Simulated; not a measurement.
**Run report: Sn2Ge3Pd, geometry relaxation (part 1 of 3)**

- system: Sn2Ge3Pd (6 atoms in the cell)
- method: DFT PBE, scalar-relativistic, plane waves, PAW, no spin polarisation

The structure was made by a generator, so it may or may not be a known phase. Figures and captions count atoms from 1; the log counts them from 0 in places.

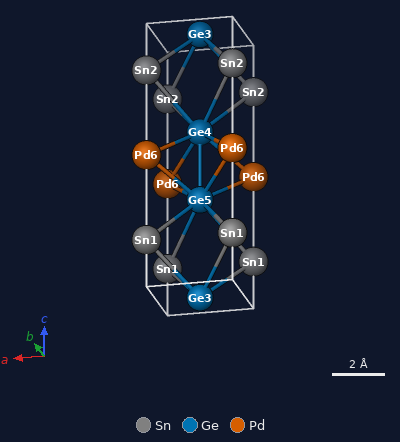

The input geometry (ball-and-stick view of the cell of the calculation, seen at an oblique angle; atoms are numbered from 1 in the order of the input). An atom can appear more than once, as a periodic image.

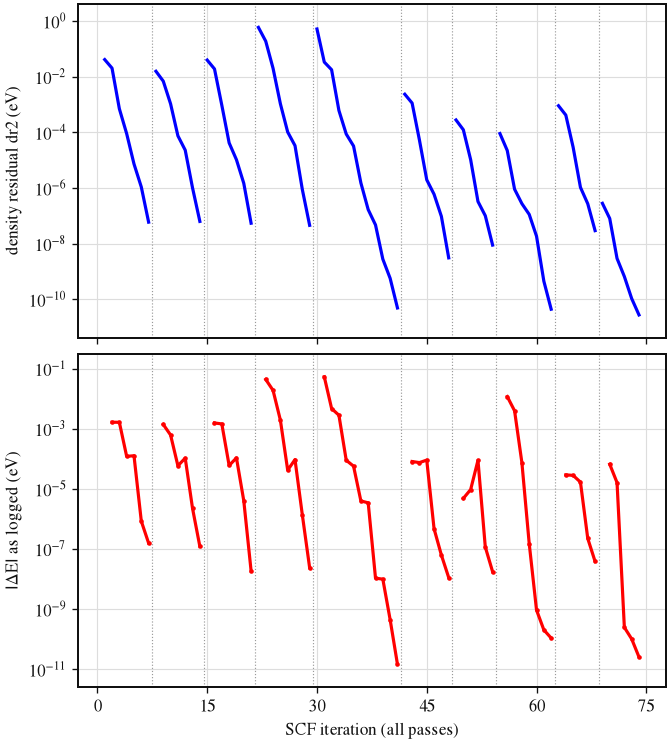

Convergence of the self-consistent field: density residual dr2 and size of the energy change against the SCF iteration. The dotted lines part the SCF passes of the relaxation: geometry steps, rejected trials and re-solves on a re-selected basis. The 10 passes take 6 to 12 iterations each, 74 in all.

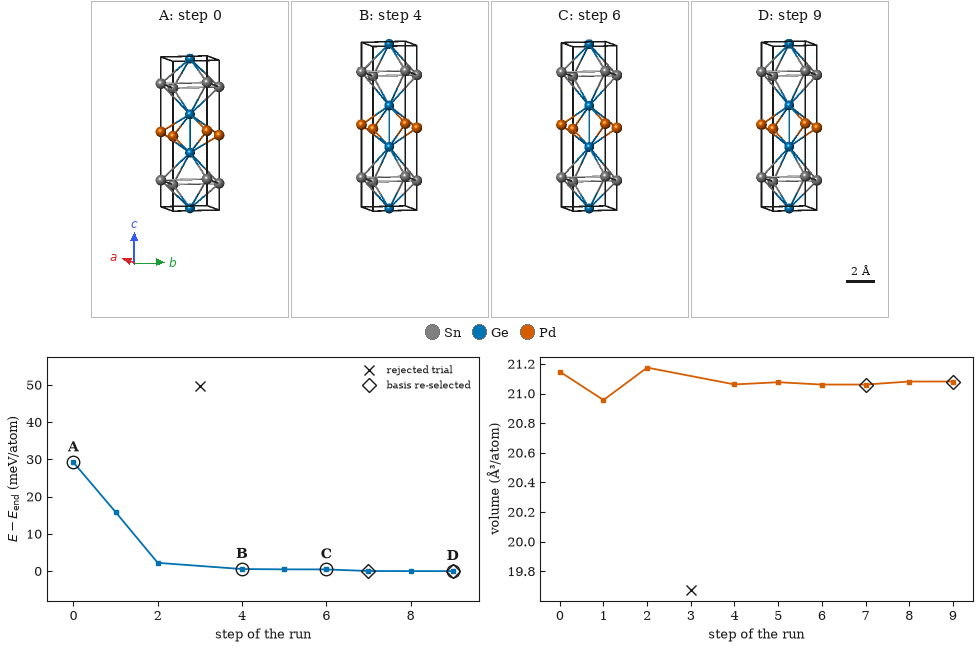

Frames of the relaxation (ball-and-stick view of the cell of the calculation, seen at an oblique angle) above the curves, on which the letters mark them (the first geometry is step 0 here and step 1 in the log).

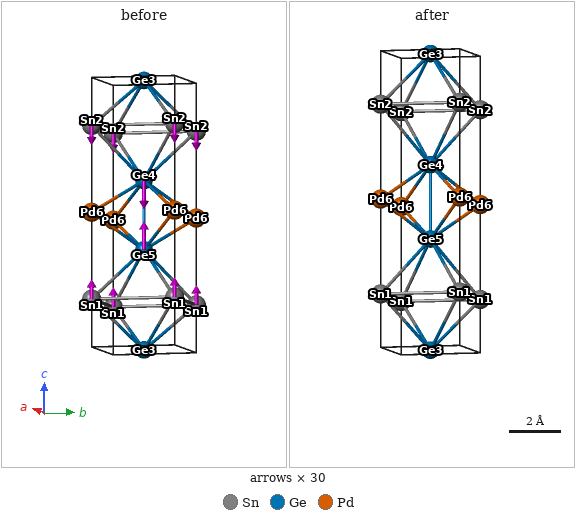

Before (left) and after (right) the relaxation, at one scale (ball-and-stick view of the cell of the calculation, seen at an oblique angle). The pink arrows give the displacements (without the part carried along by the change of the cell), magnified 30 times. The energy falls by 29.2 meV per atom in 7 geometry steps. The largest force component goes from 0.099 to 0.00079 eV/Å. The pressure goes from −0.43 to 0.00 GPa. The line search rejected the trial step at point 3 (counted from 0) and went back. 1 further SCF at an unchanged geometry re-selected the plane-wave basis for the new cell. The largest moves relative to the cell, 0.039 Å, are those of Ge4 and Ge5. By element the largest moves are Ge 0.039 Å, Sn 0.027 Å. Pd stays in place. Cell: a = b 3.426 → 3.260 Å (−4.8 %), c 10.810 → 11.898 Å (+10.1 %). Volume −0.3 %. Distances before and after: Ge4–Ge5 2.778 → 2.981 Å, Sn1–Sn1 3.426 → 3.260 Å, Sn1–Ge5 3.202 → 3.268 Å, Sn1–Ge3 3.093 → 3.147 Å. The space group stays P4/mmm (No. 123). The energy change given includes the shifts at the re-selections in mid-walk, which come without any move. A last SCF at the same geometry on a re-selected plane-wave basis shifts the energy by next to nothing (0.0 meV per atom). (Atoms are counted from 1 in the order of the input.)

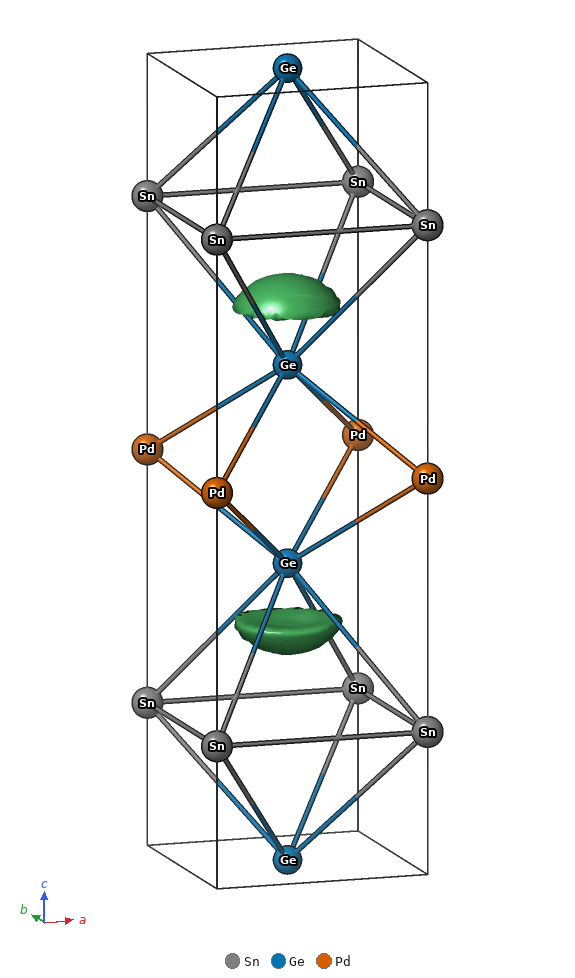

Isosurface of the electron localisation function at 0.5 (green), seen slightly off an axis. Only the valence region is drawn (cores and ρ < 0.01 e/Å³ removed). Sticks mark near contacts. The outline is the cell set on symmetry axes. Values along the shortest contacts: Ge–Pd (2.75 Å): the ELF is about 0.30 at the midpoint (no shared electron pair). In a PAW calculation such maps are meaningful between the atoms, not at the nuclei.

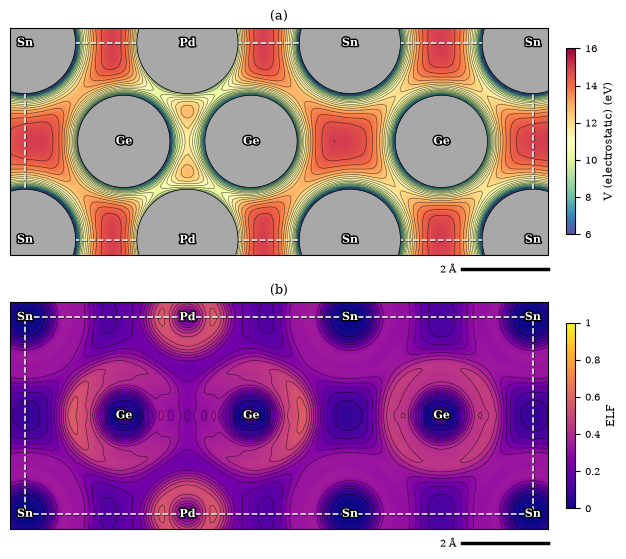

(a) electrostatic potential (local pseudopotential plus Hartree) felt by an electron; (b) ELF on the (11̄0) plane of the conventional cell. Grey discs, where drawn, cover atomic cores. Atoms in the plane: Sn, Ge and Pd. Ge–Pd (2.75 Å): the ELF is about 0.30 at the midpoint (no shared electron pair). Sn–Ge (3.27 Å): the ELF is about 0.30 at the midpoint; no shared electron pair. The strong features right at Pd lie inside the PAW spheres (semicore, d or f shells) and say nothing about bonding. Outside the cores the potential energy rises away from the atoms and is highest about 2.0 Å from the nearest atoms; outside the discs it spans about 9 eV, and its zero is arbitrary.

The input that produced these results follows, with the program's output.

**Input file**
```yaml
crystal:
  lattice:
    - [3.4259686131, 0.0, 0.0]
    - [0.0, 3.4259686131, 0.0]
    - [0.0, 0.0, 10.8103669449]
  atoms:
    - { symbol: Sn, position: [0.0, 0.0, 0.1778394979] }
    - { symbol: Sn, position: [0.0, 0.0, 0.8221605021] }
    - { symbol: Ge, position: [0.5, 0.5, 0.0] }
    - { symbol: Ge, position: [0.5, 0.5, 0.6284896003] }
    - { symbol: Ge, position: [0.5, 0.5, 0.3715103997] }
    - { symbol: Pd, position: [0.0, 0.0, 0.5] }
basis:
  ecutwfc: 420
kpoints:
  mp_grid: { grid: [12, 12, 4] }
hamiltonian:
  xc: pbe
scf:
  occupations: { method: gaussian, width: 0.1 }
output:
  forces: true
  stress: true
  eigenvalues: true
  write_density: true
  write_potential: true
  elf: true
  volumetric_format: npy
relax:
  adjacent_minimum: "off"
  f_tol: 0.01
  max_steps: 80
  cell: { stress_tol: 0.05 }
```

Run as:
```bash
dft run input.yaml --threads 1 --pin off --max-ram 2560MiB --backend cpu --events-out ev --progress --plain --runs-dir out
```

**Log**
```
Engine: dft, x86_64-unknown-linux-gnu
Pseudopotentials: kind: paw
Pseudopotential: Sn, paw, valence charge 14, recommended cutoff 420 eV (normal), Sn.paw
Pseudopotential: Ge, paw, valence charge 14, recommended cutoff 420 eV (normal), Ge.paw
Pseudopotential: Pd, paw, valence charge 18, recommended cutoff 420 eV (normal), Pd.paw
Functional definition: PBE
  parameter kappa = 0.804
  parameter beta = 0.06672455060314922
  exchange = pbe_x(kappa = kappa, mu = beta*pi^2/3)
  correlation = pbe_c(beta = beta)
Crystal: 6 atoms, lattice volume = 126.884 Å³
Basis set: ecut = 420 eV, 2489 PW (Γ), exchange–correlation on 48×48×150 points (8 copies of the dense FFT grid, shifted against one another)
Bands: 53, of which v1, the nominal top of the filled ones, is band 44 counted from 1 (43 counted from 0)
Symmetry: 16 space group operations
Space group: P4/mmm (ITA 123), of the structure as read, at distance tolerance 5.0e-5 Å
k-points: 84 of 576
Non-local potential: Sn, projectors of the file, l = 0: 2, l = 1: 2, l = 2: 2, l = 3: 2
Non-local potential: Ge, projectors of the file, l = 0: 2, l = 1: 2, l = 2: 3, l = 3: 1
Non-local potential: Pd, projectors of the file, l = 0: 2, l = 1: 2, l = 2: 2, l = 3: 1
PAW form: soft (Blöchl's): semilocal exchange-correlation on the pseudo side does not see the compensation charge
PAW one-centre angular grid: Sn, 590 points (default); XC on 64 Gauss nodes
PAW one-centre angular grid: Ge, 590 points (default); XC on 64 Gauss nodes
PAW one-centre angular grid: Pd, 590 points (default); XC on 64 Gauss nodes
Initial density: superposition of atomic densities (neutral atoms: chi_scale 0, normalization atom), corrected by the library's trained network
Initial wavefunctions: pseudopotential atomic-orbital guess
Functional: x = pbe(κ = 0.804, μ = 0.2195149727645171), c = pbe(β = 0.06672455060314922)
SCF iter   1: F=—  HF=-31905.889218 eV  |F-HF|=—  |Δ(HF+E_count)|=         —  Δρ=2.33e-3  dr2=4.13e-2  ethr=1.77e-3  ⟨swp⟩=7.1  Hψ=16121  notcnv=0  defer=1
preconditioner: auto → Kerker (q_TF=auto, 2.567 Å⁻¹)  [metal: Δε(μ)=0.009 eV  Ē_g=19.258 eV  σ=0.100 eV  W_gap=0.05  n_scr=36 (ndim 8)  ℏωp=29.5 eV  f_vac=0.000  D(μ)=3.78/eV (n_scr^D=26)]
SCF iter   2: F=—  HF=-31905.887580 eV  |F-HF|=—  |Δ(HF+E_count)|=   1.64e-3  Δρ=1.48e-3  dr2=2.03e-2  ethr=4.70e-5  ⟨swp⟩=1.8  Hψ=5406  notcnv=0  defer=2
SCF iter   3: F=—  HF=-31905.885947 eV  |F-HF|=—  |Δ(HF+E_count)|=   1.63e-3  Δρ=4.03e-4  dr2=7.06e-4  ethr=2.30e-5  ⟨swp⟩=1.8  Hψ=4405  notcnv=0  defer=2
SCF iter   4: F=—  HF=-31905.885827 eV  |F-HF|=—  |Δ(HF+E_count)|=   1.20e-4  Δρ=2.00e-4  dr2=8.97e-5  ethr=8.03e-7  ⟨swp⟩=2.0  Hψ=7432  notcnv=0  defer=2
SCF iter   5: F=—  HF=-31905.885953 eV  |F-HF|=—  |Δ(HF+E_count)|=   1.26e-4  Δρ=5.02e-5  dr2=7.35e-6  ethr=1.02e-7  ⟨swp⟩=2.4  Hψ=6906  notcnv=0  defer=2
SCF iter   6: F=—  HF=-31905.885952 eV  |F-HF|=—  |Δ(HF+E_count)|=   8.40e-7  Δρ=1.77e-5  dr2=1.09e-6  ethr=8.35e-9  ⟨swp⟩=2.2  Hψ=5776  notcnv=0  defer=2
SCF iter   7: F=-31905.885952 eV  HF=-31905.885952 eV  |F-HF|=5.95e-8  |Δ(HF+E_count)|=   1.56e-7  Δρ=5.82e-6  dr2=5.94e-8  ethr=1.14e-10  ⟨swp⟩=11.6  Hψ=31383  notcnv=0
SCF 1 converged in 7 iterations: F = -31905.885952 eV  dr2 = 5.94e-8
  greatest PAW one-centre occupation: 0.999 electrons in one spin orbital (limit 2), on the Pd atom at site 5 (counted from 0), in its partial waves of l = 0
relax step   1: F+E_penalty+E_count = -31905.88595207 eV  Δ(F+E_penalty+E_count) = +0.000e0 eV  max|allowed force component| = 9.893e-2 eV/Å  Δτ_max = 0.0000 Å  P = -0.432 GPa  Ω = 126.884 Å³  (7 SCF iters, dr2 threshold 1.00e-7 eV, accepted)
Crystal: 6 atoms, lattice volume = 125.736 Å³
Basis set: ecut = 420 eV, 2485 PW (Γ), exchange–correlation on 48×48×150 points (8 copies of the dense FFT grid, shifted against one another)
Initial density: handed on by an earlier stage of this run
Initial wavefunctions: those handed on with the density
iter 1 solved again at ethr=1.78e-5 eV; its pass at ethr=3.10e-3 eV (dr2=1.57e-2 eV) is discarded
SCF iter   1: F=—  HF=-31905.967891 eV  |F-HF|=—  |Δ(HF+E_count)|=         —  Δρ=2.58e-3  dr2=1.57e-2  ethr=1.78e-5  ⟨swp⟩=1.3  Hψ=23383  notcnv=0
preconditioner: auto → Kerker (q_TF=auto, 2.571 Å⁻¹)  [metal: Δε(μ)=0.020 eV  Ē_g=19.317 eV  σ=0.100 eV  W_gap=0.11  n_scr=36 (ndim 8)  ℏωp=29.6 eV  f_vac=0.000  D(μ)=2.82/eV (n_scr^D=18)]
SCF iter   2: F=—  HF=-31905.966510 eV  |F-HF|=—  |Δ(HF+E_count)|=   1.38e-3  Δρ=1.35e-3  dr2=6.92e-3  ethr=1.78e-5  ⟨swp⟩=1.1  Hψ=4461  notcnv=0
SCF iter   3: F=—  HF=-31905.965894 eV  |F-HF|=—  |Δ(HF+E_count)|=   6.16e-4  Δρ=3.12e-4  dr2=1.06e-3  ethr=7.86e-6  ⟨swp⟩=1.3  Hψ=4494  notcnv=0
SCF iter   4: F=—  HF=-31905.965836 eV  |F-HF|=—  |Δ(HF+E_count)|=   5.85e-5  Δρ=1.34e-4  dr2=7.52e-5  ethr=1.20e-6  ⟨swp⟩=2.4  Hψ=7223  notcnv=0
SCF iter   5: F=—  HF=-31905.965940 eV  |F-HF|=—  |Δ(HF+E_count)|=   1.05e-4  Δρ=5.97e-5  dr2=2.30e-5  ethr=8.55e-8  ⟨swp⟩=2.0  Hψ=5871  notcnv=0
SCF iter   6: F=—  HF=-31905.965938 eV  |F-HF|=—  |Δ(HF+E_count)|=   2.23e-6  Δρ=2.37e-5  dr2=1.01e-6  ethr=2.61e-8  ⟨swp⟩=1.3  Hψ=4502  notcnv=0
SCF iter   7: F=-31905.965938 eV  HF=-31905.965938 eV  |F-HF|=4.90e-8  |Δ(HF+E_count)|=   1.21e-7  Δρ=5.61e-6  dr2=6.32e-8  ethr=6.82e-10  ⟨swp⟩=10.4  Hψ=28348  notcnv=0
the search or the solves at the SCF's close seem to have found levels that the self-consistency loop had missed (the run counts 1). By its estimate they hold under 1e-12 electrons; where the run keeps them, the occupations were computed again with them
SCF 2 converged in 7 iterations: F = -31905.965938 eV  dr2 = 6.32e-8
relax step   2: F+E_penalty+E_count = -31905.96593797 eV  Δ(F+E_penalty+E_count) = -7.999e-2 eV  max|allowed force component| = 3.805e-2 eV/Å  Δτ_max = 0.0315 Å  P = +0.434 GPa  Ω = 125.736 Å³  energy of the carried Pulay correction = +2.793e-4 eV  (7 SCF iters, dr2 threshold 6.00e-7 eV, accepted)
Crystal: 6 atoms, lattice volume = 127.049 Å³
Basis set: ecut = 420 eV, 2503 PW (Γ), exchange–correlation on 48×48×150 points (8 copies of the dense FFT grid, shifted against one another)
iter 1 solved again at ethr=4.43e-5 eV; its pass at ethr=3.10e-3 eV (dr2=3.90e-2 eV) is discarded
```

Run time: the PBE cell relaxation behind this (6 atoms in its input) took 13 min on one thread of AMD EPYC (Zen 3), with a peak memory of 0.71 GiB. The host was shared, so the time is rough. The program was a development build.
